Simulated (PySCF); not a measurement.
**Run report: C$_{9}$H$_{19}$AlN$_{2}$, geometry relaxation (part 1 of 2)**

System: C$_{9}$H$_{19}$AlN$_{2}$ (AlMe2(nacnacMe)).
Method: PBE0-D3(BJ)/def2-SVP geometry optimisation, gas phase (PySCF 2.14.0).

It belongs to a series of runs on one base structure; here: chelate: acac to nacnacMe.

Figures and captions count atoms from 1; PySCF's output counts them from 0.

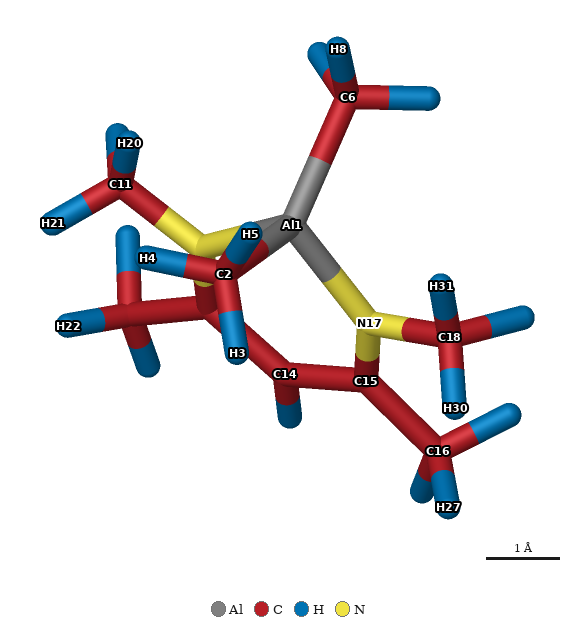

The input geometry (stick view, seen at a tilt; atoms are numbered from 1 in the order of the input). Sticks mark near contacts. Bond lengths as drawn: Al–C 1.95 to 2.00 Å, Al–N 1.88 to 1.99 Å, C–C 1.41 to 1.59 Å, C–H 1.01 to 1.18 Å and C–N 1.31 to 1.45 Å.

**The input**
```
{"job": {"xc": "PBE0", "basis": "def2-SVP", "d3": "d3bj", "grid": 1, "maxiter": 40, "shake": 0.03, "kind": "geom"}, "charge": 0, "multiplicity": 1}
Al     1.118650    -0.089820     0.806270
C      0.748720    -0.002950     2.771910
H     -0.142620    -0.615180     3.066500
H      0.661930     1.017080     3.165590
H      1.622900    -0.377630     3.306960
C      2.883130    -0.055450    -0.015350
H      3.135360    -1.009980    -0.538760
H      3.729850     0.045000     0.729180
H      3.068610     0.744490    -0.678650
N      0.007520     1.347170    -0.015530
C      0.517930     2.641940     0.319140
C     -1.023750     1.258230    -0.810600
C     -1.782660     2.527510    -1.396380
C     -1.629420     0.031830    -1.167840
C     -1.120340    -1.255520    -0.789560
C     -1.830270    -2.403640    -1.262640
N     -0.052700    -1.316830    -0.005590
C      0.367210    -2.640430     0.414890
H      0.852520     3.190420    -0.583720
H      1.344910     2.499620     0.938360
H     -0.222290     3.258530     0.824300
H     -2.000430     3.077010    -0.576280
H     -0.971900     3.100790    -2.038260
H     -2.574870     2.258070    -1.997420
H     -2.395490     0.000170    -1.824870
H     -2.690540    -2.131930    -1.930610
H     -2.225110    -3.075110    -0.394610
H     -1.125170    -3.065160    -1.809170
H      0.729090    -3.279670    -0.480250
H     -0.395240    -3.173460     0.900600
H      1.233050    -2.515840     1.065880
```

The first line tells a small driver script what to run in PySCF; the rest is the geometry in Å.

Hardware: 2 CPU threads, shared host.

Command:
```bash
OMP_NUM_THREADS=2 python <driver script> task.json out
```

**What the program printed**
```
step   0  E = -705.30988908  max force = 0.125395
step   1  E = -705.35288270  max force = 0.028793
step   2  E = -705.35597701  max force = 0.020864
step   3  E = -705.36268939  max force = 0.010483
step   4  E = -705.36293442  max force = 0.005533
step   5  E = -705.36378666  max force = 0.002229
step   6  E = -705.36389492  max force = 0.001426
step   7  E = -705.36394529  max force = 0.000523
step   8  E = -705.36398687  max force = 0.000852
step   9  E = -705.36402516  max force = 0.001055
step  10  E = -705.36406643  max force = 0.001235
step  11  E = -705.36411627  max force = 0.001101
step  12  E = -705.36422616  max force = 0.001371
step  13  E = -705.36442414  max force = 0.002069
step  14  E = -705.36458486  max force = 0.001926
step  15  E = -705.36467070  max force = 0.001101
step  16  E = -705.36471317  max force = 0.000597
step  17  E = -705.36475088  max force = 0.000955
step  18  E = -705.36480292  max force = 0.001092
step  19  E = -705.36487697  max force = 0.001445
step  20  E = -705.36495232  max force = 0.001724
step  21  E = -705.36502914  max force = 0.001537
step  22  E = -705.36510956  max force = 0.001190
step  23  E = -705.36517690  max force = 0.000811
step  24  E = -705.36522312  max force = 0.000927
step  25  E = -705.36526296  max force = 0.000861
step  26  E = -705.36528481  max force = 0.000523
step  27  E = -705.36530022  max force = 0.000367
step  28  E = -705.36530991  max force = 0.000400
optimisation converged
```

**Trajectory as extended XYZ (Å, eV, eV/Å), 16 of the 29 frames kept, from step=0 to step=28**
```
31
Properties=species:S:1:pos:R:3:forces:R:3 step=0 energy=-19192.45965
Al    1.1186   -0.0898    0.8063   -1.6099   1.2639  -0.2113
C     0.7487   -0.0029    2.7719    0.1703  -0.4600  -0.3962
H    -0.1426   -0.6152    3.0665    0.4603   0.4679  -0.1177
H     0.6619    1.0171    3.1656   -0.3839   0.2432  -0.0926
H     1.6229   -0.3776    3.3070    0.2665  -0.4536   0.3684
C     2.8831   -0.0554   -0.0154    1.3552  -1.6848   1.7600
H     3.1354   -1.0100   -0.5388   -0.2561   0.4027   0.0080
H     3.7298    0.0450    0.7292   -0.6827  -0.1117  -0.2976
H     3.0686    0.7445   -0.6786   -0.0111   1.2729  -1.3447
N     0.0075    1.3472   -0.0155    0.5858   0.1208   0.2055
C     0.5179    2.6419    0.3191   -1.1990   0.4041  -1.7523
C    -1.0237    1.2582   -0.8106   -2.2780   0.0999  -1.3215
C    -1.7827    2.5275   -1.3964    6.4481  -1.8864  -1.4287
C    -1.6294    0.0318   -1.1678    3.6080  -1.1822   2.3253
C    -1.1203   -1.2555   -0.7896    0.2983   4.2946   0.6537
C    -1.8303   -2.4036   -1.2626   -1.5357  -3.0135   0.0601
N    -0.0527   -1.3168   -0.0056   -0.0998  -2.0120  -0.0075
C     0.3672   -2.6404    0.4149    1.7865   0.2605  -2.5670
H     0.8525    3.1904   -0.5837    0.0411   0.0572   0.1598
H     1.3449    2.4996    0.9384    1.8015   0.0767   1.4441
H    -0.2223    3.2585    0.8243   -0.2445   0.3680   0.3695
H    -2.0004    3.0770   -0.5763   -1.2642   2.4998   2.7510
H    -0.9719    3.1008   -2.0383   -1.6607  -0.7888   1.1122
H    -2.5749    2.2581   -1.9974   -2.1260  -0.6745  -1.3576
H    -2.3955    0.0002   -1.8249   -2.8259   0.2665  -2.2398
H    -2.6905   -2.1319   -1.9306    0.6766  -0.2668   0.5388
H    -2.2251   -3.0751   -0.3946    0.4765   1.0746  -1.2606
H    -1.1252   -3.0652   -1.8092   -0.3112   0.0322  -0.0533
H     0.7291   -3.2797   -0.4803   -0.4141   0.7099   1.1532
H    -0.3952   -3.1735    0.9006   -1.3269  -1.0621   1.1161
H     1.2330   -2.5158    1.0659    0.2551  -0.3190   0.4228
31
Properties=species:S:1:pos:R:3:forces:R:3 step=2 energy=-19193.71377
Al    1.0937   -0.0537    0.8038   -1.0060   0.6355  -0.4463
C     0.7831    0.0334    2.7575    0.7567  -0.0930   0.0374
H    -0.0915   -0.5562    3.0654   -0.1410   0.0470   0.0492
H     0.6643    1.0701    3.1185   -0.1882  -0.0195  -0.0671
H     1.6582   -0.3510    3.3186   -0.1410  -0.0703   0.0067
C     2.8898   -0.0192    0.0012    0.4626   0.0193   0.2421
H     3.1332   -0.9602   -0.5212   -0.0887   0.0230  -0.1576
H     3.6928    0.0928    0.7517   -0.0297   0.0369   0.0690
H     3.0407    0.8129   -0.7147   -0.1585  -0.1877   0.0019
N     0.0323    1.4050   -0.0030    0.2089   0.3714  -0.0672
C     0.5901    2.6983    0.3642   -0.2835  -0.0159  -0.2631
C    -1.0135    1.2917   -0.8144   -0.2842  -0.4326   0.3201
C    -1.7807    2.4466   -1.4203    0.6940   0.1314   0.5693
C    -1.5577    0.0394   -1.1440   -0.2133  -0.4091  -0.6532
C    -1.0910   -1.2293   -0.7747    0.1401   0.4640   0.2284
C    -1.8481   -2.4140   -1.2941    0.2706  -0.2968  -0.0037
N    -0.0341   -1.3906    0.0165    0.0599  -1.0729   0.1454
C     0.3472   -2.7481    0.3979   -0.0231   0.1814  -0.0998
H     0.9519    3.2664   -0.5101    0.0186   0.0005  -0.0483
H     1.4585    2.5524    1.0339   -0.1811   0.0164  -0.0951
H    -0.1351    3.3414    0.8932   -0.0052  -0.0308   0.0519
H    -2.1325    3.1275   -0.6209   -0.1225  -0.1022  -0.2384
H    -1.1061    3.0282   -2.0541    0.1329   0.2930  -0.2082
H    -2.6092    2.0744   -2.0436    0.0992   0.1978   0.2896
H    -2.3950    0.0404   -1.8561    0.1924   0.0317   0.3201
H    -2.6749   -2.1166   -1.9428   -0.0653   0.0853  -0.0683
H    -2.2542   -3.0250   -0.4790   -0.1081  -0.0030   0.2051
H    -1.1891   -3.0977   -1.8542    0.0265   0.0891  -0.0708
H     0.6748   -3.3504   -0.4638   -0.0248  -0.0539  -0.1279
H    -0.4708   -3.3011    0.8987    0.1337   0.1060   0.0182
H     1.2113   -2.7186    1.0831   -0.1316   0.0580   0.0607
31
Properties=species:S:1:pos:R:3:forces:R:3 step=4 energy=-19193.90309
Al    1.0329   -0.0252    0.7797   -0.0609   0.0681   0.0136
C     0.8049    0.0076    2.7460    0.0463  -0.0503   0.0034
H    -0.0965   -0.5488    3.0570   -0.0099   0.0180   0.0041
H     0.6725    1.0410    3.1121    0.0111   0.0140   0.0211
H     1.6585   -0.4153    3.3030   -0.0058   0.0016  -0.0040
C     2.8642   -0.0481    0.0260    0.0092  -0.0431   0.0492
H     3.0699   -0.9897   -0.5141    0.0037  -0.0038   0.0139
H     3.6563    0.0639    0.7860   -0.0055   0.0082  -0.0191
H     3.0017    0.7598   -0.7127    0.0184   0.0276  -0.0176
N     0.0310    1.4316   -0.0026    0.1071   0.0181   0.0489
C     0.5053    2.7640    0.2930    0.1160   0.0178   0.1133
C    -1.0146    1.2819   -0.7983   -0.0284  -0.2461  -0.0878
C    -1.6769    2.5018   -1.3646   -0.1166   0.0801  -0.0883
C    -1.5409    0.0275   -1.1600   -0.2580  -0.1170  -0.1743
C    -1.0906   -1.2480   -0.7758    0.2156  -0.0342   0.1626
C    -1.8007   -2.4800   -1.2637   -0.2845   0.2676  -0.1792
N    -0.0449   -1.4307    0.0182    0.1306  -0.0228   0.0714
C     0.3454   -2.7781    0.3693    0.1683   0.0447   0.1315
H     0.8247    3.3109   -0.6112   -0.0051  -0.0007   0.0144
H     1.3787    2.7017    0.9588    0.0181  -0.0019   0.0018
H    -0.2516    3.3778    0.8116    0.0068   0.0017  -0.0116
H    -2.0393    3.1636   -0.5630    0.0164   0.0125   0.0265
H    -0.9692    3.0943   -1.9688   -0.0253  -0.0438   0.0327
H    -2.5323    2.2377   -1.9960   -0.0033  -0.0286  -0.0309
H    -2.4049    0.0542   -1.8208   -0.0550  -0.0490  -0.0377
H    -2.6316   -2.2185   -1.9291   -0.0350  -0.0186  -0.0231
H    -2.2030   -3.0611   -0.4166    0.0213   0.0552  -0.0639
H    -1.1116   -3.1439   -1.8095   -0.0226   0.0398   0.0070
H     0.6628   -3.3708   -0.5075   -0.0009   0.0094   0.0451
H    -0.4594   -3.3318    0.8818    0.0076  -0.0175  -0.0045
H     1.1975   -2.7399    1.0649    0.0204  -0.0067  -0.0186
31
Properties=species:S:1:pos:R:3:forces:R:3 step=6 energy=-19193.92923
Al    1.0328   -0.0212    0.7820   -0.0733   0.0483  -0.0061
C     0.8112    0.0149    2.7501    0.0291  -0.0198  -0.0027
H    -0.0900   -0.5386    3.0669   -0.0094   0.0143   0.0048
H     0.6843    1.0488    3.1183    0.0088   0.0007   0.0095
H     1.6671   -0.4087    3.3028   -0.0024  -0.0080  -0.0075
C     2.8691   -0.0462    0.0386    0.0066  -0.0053   0.0216
H     3.0806   -0.9923   -0.4910    0.0007  -0.0023   0.0042
H     3.6563    0.0733    0.8019   -0.0008   0.0067   0.0007
H     3.0131    0.7571   -0.7054    0.0062  -0.0039  -0.0054
N     0.0248    1.4223   -0.0128    0.0296  -0.0413  -0.0193
C     0.5170    2.7468    0.2991   -0.0233   0.0042  -0.0064
C    -1.0232    1.2694   -0.8111   -0.0116   0.0028   0.0226
C    -1.6992    2.4885   -1.3751   -0.0030  -0.0108   0.0084
C    -1.5506    0.0143   -1.1681    0.0054   0.0624  -0.0146
C    -1.0845   -1.2512   -0.7732    0.0235  -0.0216   0.0171
C    -1.8276   -2.4518   -1.2884   -0.0051   0.0121  -0.0028
N    -0.0376   -1.4321    0.0220   -0.0055  -0.0132  -0.0198
C     0.3720   -2.7711    0.3865    0.0050   0.0028   0.0135
H     0.8458    3.2996   -0.5979   -0.0042   0.0019  -0.0052
H     1.3889    2.6642    0.9654    0.0005  -0.0006  -0.0047
H    -0.2325    3.3662    0.8216   -0.0043   0.0001  -0.0009
H    -2.0590    3.1491   -0.5701    0.0102  -0.0126   0.0031
H    -0.9970    3.0825   -1.9815    0.0063  -0.0052   0.0010
H    -2.5539    2.2151   -2.0045    0.0048  -0.0049  -0.0039
H    -2.4165    0.0254   -1.8285    0.0019   0.0011   0.0044
H    -2.6515   -2.1563   -1.9481    0.0003  -0.0024   0.0008
H    -2.2438   -3.0408   -0.4558    0.0020  -0.0051   0.0011
H    -1.1558   -3.1219   -1.8474    0.0006   0.0006  -0.0008
H     0.6960   -3.3676   -0.4842   -0.0015  -0.0031  -0.0026
H    -0.4245   -3.3332    0.9038    0.0003   0.0012  -0.0028
H     1.2268   -2.7154    1.0777    0.0025   0.0009  -0.0071
31
Properties=species:S:1:pos:R:3:forces:R:3 step=7 energy=-19193.93060
Al    1.0280   -0.0162    0.7823   -0.0088   0.0033   0.0217
C     0.8148    0.0127    2.7519   -0.0173   0.0028  -0.0062
H    -0.0913   -0.5315    3.0713   -0.0025   0.0088   0.0039
H     0.6996    1.0458    3.1271    0.0170  -0.0013   0.0062
H     1.6687   -0.4224    3.2982    0.0042  -0.0120  -0.0091
C     2.8699   -0.0522    0.0509   -0.0102   0.0133  -0.0017
H     3.0804   -1.0022   -0.4722    0.0032  -0.0035   0.0070
H     3.6525    0.0688    0.8186   -0.0005   0.0038   0.0054
H     3.0230    0.7457   -0.6972    0.0074  -0.0063  -0.0040
N     0.0250    1.4242   -0.0166    0.0109  -0.0116  -0.0169
C     0.5116    2.7513    0.2924   -0.0090   0.0049  -0.0059
C    -1.0242    1.2693   -0.8131   -0.0269   0.0069   0.0096
C    -1.7034    2.4864   -1.3758    0.0061  -0.0065   0.0054
C    -1.5508    0.0152   -1.1701    0.0181   0.0174   0.0111
C    -1.0833   -1.2502   -0.7744   -0.0183  -0.0148  -0.0153
C    -1.8277   -2.4488   -1.2925    0.0166  -0.0098   0.0106
N    -0.0373   -1.4306    0.0208    0.0045   0.0107  -0.0103
C     0.3771   -2.7679    0.3852   -0.0070  -0.0123  -0.0051
H     0.8359    3.3037   -0.6066   -0.0012   0.0007  -0.0008
H     1.3852    2.6738    0.9569    0.0027   0.0014  -0.0006
H    -0.2402    3.3683    0.8142    0.0002  -0.0014   0.0036
H    -2.0627    3.1447   -0.5689    0.0019  -0.0013  -0.0010
H    -1.0021    3.0810   -1.9821    0.0022   0.0063  -0.0032
H    -2.5577    2.2109   -2.0048    0.0039  -0.0001  -0.0004
H    -2.4189    0.0249   -1.8272   -0.0002   0.0046  -0.0044
H    -2.6521   -2.1520   -1.9509    0.0019   0.0019   0.0021
H    -2.2428   -3.0405   -0.4613    0.0008  -0.0080   0.0039
H    -1.1561   -3.1171   -1.8539    0.0011  -0.0029  -0.0016
H     0.7001   -3.3639   -0.4861   -0.0006  -0.0011  -0.0043
H    -0.4166   -3.3325    0.9040   -0.0010   0.0042   0.0025
H     1.2340   -2.7094    1.0734    0.0008   0.0019  -0.0020
31
Properties=species:S:1:pos:R:3:forces:R:3 step=9 energy=-19193.93277
Al    1.0152   -0.0035    0.7867    0.0486  -0.0522   0.0169
C     0.8120    0.0118    2.7569   -0.0469   0.0225   0.0050
H    -0.1125   -0.4943    3.0860    0.0005   0.0044  -0.0011
H     0.7552    1.0416    3.1543    0.0199  -0.0021  -0.0057
H     1.6558   -0.4725    3.2772   -0.0024  -0.0163  -0.0021
C     2.8710   -0.0584    0.0902   -0.0021   0.0365  -0.0225
H     3.0894   -1.0233   -0.4017    0.0022  -0.0040   0.0083
H     3.6344    0.0772    0.8749   -0.0031   0.0018   0.0039
H     3.0524    0.7180   -0.6744   -0.0060  -0.0096  -0.0009
N     0.0213    1.4295   -0.0282   -0.0321   0.0285   0.0027
C     0.5011    2.7607    0.2760    0.0079  -0.0070  -0.0072
C    -1.0334    1.2703   -0.8180    0.0151   0.0136  -0.0098
C    -1.7173    2.4845   -1.3805    0.0267  -0.0075   0.0033
C    -1.5566    0.0157   -1.1729   -0.0083  -0.0542   0.0078
C    -1.0823   -1.2496   -0.7806   -0.0281   0.0353  -0.0217
C    -1.8165   -2.4525   -1.3017    0.0056  -0.0161   0.0017
N    -0.0360   -1.4240    0.0138    0.0221  -0.0043   0.0149
C     0.3867   -2.7604    0.3730    0.0038  -0.0018  -0.0128
H     0.8105    3.3158   -0.6265   -0.0004  -0.0007   0.0030
H     1.3833    2.6894    0.9297    0.0010   0.0025   0.0010
H    -0.2497    3.3715    0.8067    0.0020  -0.0018   0.0058
H    -2.0761    3.1410   -0.5725   -0.0131   0.0089  -0.0020
H    -1.0180    3.0810   -1.9875   -0.0033   0.0046  -0.0014
H    -2.5700    2.2049   -2.0094   -0.0074   0.0058   0.0042
H    -2.4267    0.0223   -1.8275    0.0004   0.0037  -0.0029
H    -2.6492   -2.1611   -1.9520   -0.0008   0.0020   0.0006
H    -2.2171   -3.0571   -0.4724   -0.0012   0.0026  -0.0006
H    -1.1407   -3.1084   -1.8731   -0.0011   0.0029  -0.0033
H     0.7008   -3.3549   -0.5028   -0.0020   0.0021   0.0020
H    -0.4003   -3.3268    0.8999    0.0035   0.0021   0.0078
H     1.2521   -2.6992    1.0498   -0.0013  -0.0022   0.0051
31
Properties=species:S:1:pos:R:3:forces:R:3 step=11 energy=-19193.93525
Al    0.9957    0.0095    0.7993    0.0336  -0.0265  -0.0374
C     0.7735    0.0194    2.7656    0.0098  -0.0251   0.0055
H    -0.2021   -0.3697    3.1035   -0.0124   0.0116  -0.0125
H     0.8759    1.0319    3.1956    0.0087   0.0085  -0.0172
H     1.5565   -0.5935    3.2468   -0.0285  -0.0064   0.0252
C     2.8747   -0.0397    0.1686    0.0213   0.0022   0.0068
H     3.1338   -1.0345   -0.2372    0.0024   0.0009   0.0043
H     3.5941    0.1614    0.9811    0.0035   0.0104  -0.0135
H     3.0877    0.6815   -0.6395   -0.0295   0.0026  -0.0053
N     0.0141    1.4319   -0.0488   -0.0566   0.0365   0.0301
C     0.4894    2.7662    0.2482    0.0253  -0.0096   0.0072
C    -1.0479    1.2659   -0.8278    0.0554  -0.0087   0.0013
C    -1.7394    2.4757   -1.3889   -0.0059   0.0137  -0.0082
C    -1.5675    0.0069   -1.1740   -0.0232  -0.0269  -0.0228
C    -1.0748   -1.2544   -0.7925    0.0017   0.0459   0.0053
C    -1.7887   -2.4655   -1.3217   -0.0220  -0.0030  -0.0118
N    -0.0228   -1.4194   -0.0027    0.0144  -0.0382   0.0245
C     0.4152   -2.7555    0.3421    0.0164   0.0279   0.0097
H     0.7632    3.3311   -0.6595   -0.0031   0.0010   0.0015
H     1.3943    2.7003    0.8712   -0.0046  -0.0018  -0.0026
H    -0.2496    3.3644    0.8093   -0.0012   0.0007  -0.0031
H    -2.1003    3.1321   -0.5812   -0.0010  -0.0014   0.0011
H    -1.0469    3.0770   -1.9993   -0.0029  -0.0075   0.0013
H    -2.5936    2.1920   -2.0142   -0.0047  -0.0009   0.0025
H    -2.4405    0.0082   -1.8253    0.0050  -0.0060   0.0098
H    -2.6433   -2.1820   -1.9466   -0.0011  -0.0029  -0.0020
H    -2.1531   -3.0997   -0.4981   -0.0024   0.0088  -0.0048
H    -1.1088   -3.0890   -1.9240   -0.0021   0.0045  -0.0006
H     0.7013   -3.3495   -0.5431   -0.0008  -0.0011   0.0059
H    -0.3534   -3.3215    0.8962    0.0030  -0.0059  -0.0006
H     1.3018   -2.6922    0.9904    0.0014  -0.0030   0.0005
31
Properties=species:S:1:pos:R:3:forces:R:3 step=13 energy=-19193.94363
Al    0.9811    0.0107    0.8133   -0.0097   0.0784  -0.0629
C     0.6877    0.0293    2.7679    0.0741  -0.1064  -0.0001
H    -0.3582   -0.1332    3.0769   -0.0192   0.0268  -0.0219
H     1.0268    0.9736    3.2286   -0.0144   0.0187  -0.0014
H     1.2928   -0.7672    3.2398   -0.0329   0.0195   0.0368
C     2.8818    0.0167    0.2534    0.0145  -0.0665   0.0546
H     3.2230   -0.9998   -0.0152    0.0080   0.0087  -0.0020
H     3.5479    0.3573    1.0653    0.0105   0.0208  -0.0269
H     3.0830    0.6499   -0.6270   -0.0252   0.0136  -0.0189
N     0.0106    1.4277   -0.0647   -0.0034  -0.0155   0.0436
C     0.4869    2.7624    0.2264    0.0109   0.0047   0.0136
C    -1.0536    1.2533   -0.8358    0.0099  -0.0324   0.0095
C    -1.7562    2.4570   -1.3960   -0.0582   0.0244  -0.0093
C    -1.5692   -0.0130   -1.1706    0.0072   0.0723  -0.0257
C    -1.0547   -1.2675   -0.8025    0.0368  -0.0323   0.0335
C    -1.7549   -2.4844   -1.3390   -0.0224   0.0240  -0.0108
N     0.0089   -1.4269   -0.0233   -0.0306  -0.0180  -0.0160
C     0.4692   -2.7604    0.3008    0.0119   0.0178   0.0331
H     0.7097    3.3434   -0.6845   -0.0014   0.0017  -0.0033
H     1.4221    2.6973    0.8031   -0.0055  -0.0047  -0.0016
H    -0.2304    3.3436    0.8325   -0.0044   0.0033  -0.0114
H    -2.1170    3.1143   -0.5883    0.0244  -0.0124   0.0011
H    -1.0747    3.0615   -2.0153    0.0039  -0.0132   0.0004
H    -2.6159    2.1672   -2.0113    0.0099  -0.0099  -0.0046
H    -2.4478   -0.0194   -1.8143    0.0012  -0.0101   0.0104
H    -2.6379   -2.2069   -1.9262    0.0025  -0.0051  -0.0033
H    -2.0734   -3.1506   -0.5220   -0.0003   0.0023  -0.0029
H    -1.0804   -3.0701   -1.9840   -0.0002  -0.0050   0.0069
H     0.7110   -3.3570   -0.5952    0.0031  -0.0019   0.0015
H    -0.2672   -3.3269    0.8976   -0.0040  -0.0063  -0.0139
H     1.3875   -2.6930    0.9029    0.0031   0.0027  -0.0082
```

Cost: the PBE0-D3(BJ)/def2-SVP geometry optimisation behind this (31 atoms in its input) took 7.4 min of wall time on 2 threads of AMD EPYC 9R45, with a peak memory of 2.1 GiB. The machine was shared with other jobs, which can slow a run.
